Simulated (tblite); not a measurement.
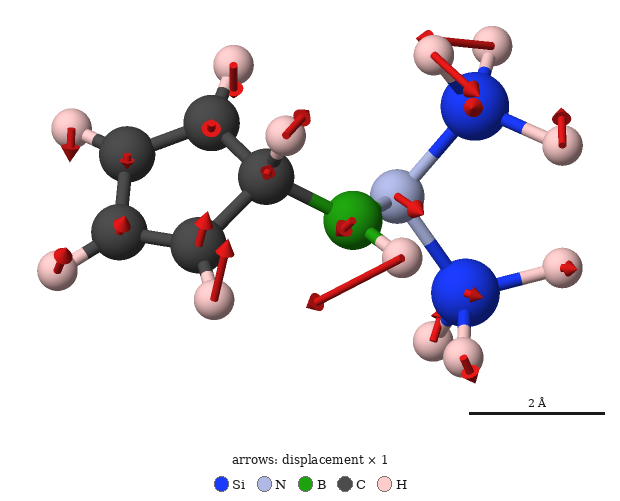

This is a relaxation of C5H12BNSi2. The starting structure is drawn; red arrows show the displacements, at their true length. The two geometries are superimposed by the best rigid fit.

The picture is a ball-and-stick view, seen at a tilt.

Level of theory: GFN2-xTB geometry optimisation, gas phase (tblite). 

Question: Describe the change and its energy.

Answer: The largest move after the best rigid fit is that of an H atom, 2.12 Å. By element the largest moves are H 2.12 Å, N 0.77 Å, C 0.59 Å, Si 0.52 Å, B 0.48 Å. Some distances before and after: B–N 1.525 → 1.408 Å, N–Si 1.810 → 1.761 Å, B–H 1.217 → 1.174 Å, B–C 1.562 → 1.605 Å. Bond angles that change, for instance: Si–N–B 104.5° → 121.7°, Si–N–Si 106.1° → 120.9°, B–C–C 115.4° → 101.6°. Over 181 geometry steps the energy falls by 37.3 kcal/mol. The run took 3.2 s on 1 thread of Arm Neoverse N1, with other jobs on the host.
